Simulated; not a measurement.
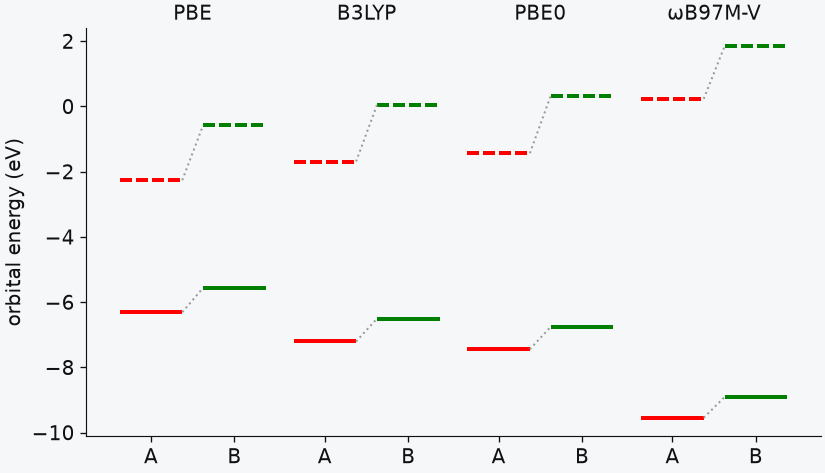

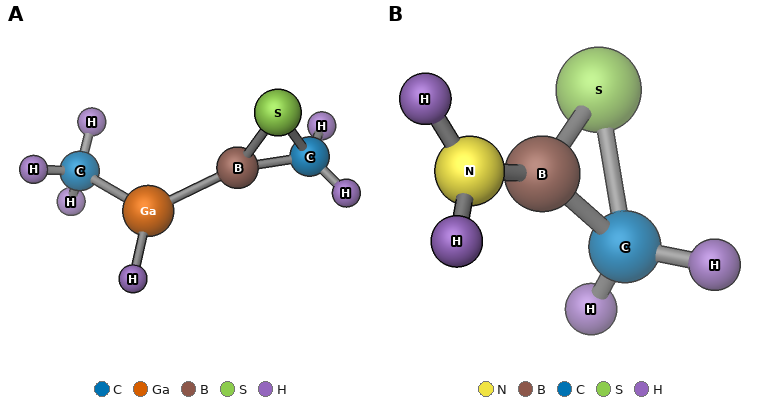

One change: A, C₂H₆BGaS (SMILES [CH3][GaH][B]1CS1), becomes B, CH₄BNS (SMILES NB1CS1). CH₄Ga (bound through Ga) on B is replaced by NH₂. HOMO (solid) and LUMO (dashed) computed in def2-TZVPP at PBE0-D4/def2-TZVP geometries, both minima by their frequencies, gas phase. Empty levels above zero depend strongly on the basis.

What does the change do to HOMO and LUMO?

Answer. PBE: the HOMO rises by 0.74 eV, the LUMO rises by 1.69 eV, and the separation goes from 4.05 to 4.99 eV. B3LYP: the HOMO rises by 0.70 eV, the LUMO rises by 1.73 eV, and the separation goes from 5.52 to 6.55 eV. PBE0: the HOMO rises by 0.69 eV, the LUMO rises by 1.76 eV, and the separation goes from 6.01 to 7.08 eV. ωB97M-V: the HOMO rises by 0.64 eV, the LUMO rises by 1.61 eV, and the separation goes from 9.78 to 10.75 eV.

Do the functionals agree on the effect?

Answer. They agree on the direction for both levels; the HOMO shift lies between 0.64 and 0.74 eV and the LUMO shift between 1.61 and 1.76 eV, while the separations themselves differ by up to 5.8 eV between functionals.

Note: one conformer of each flexible molecule.
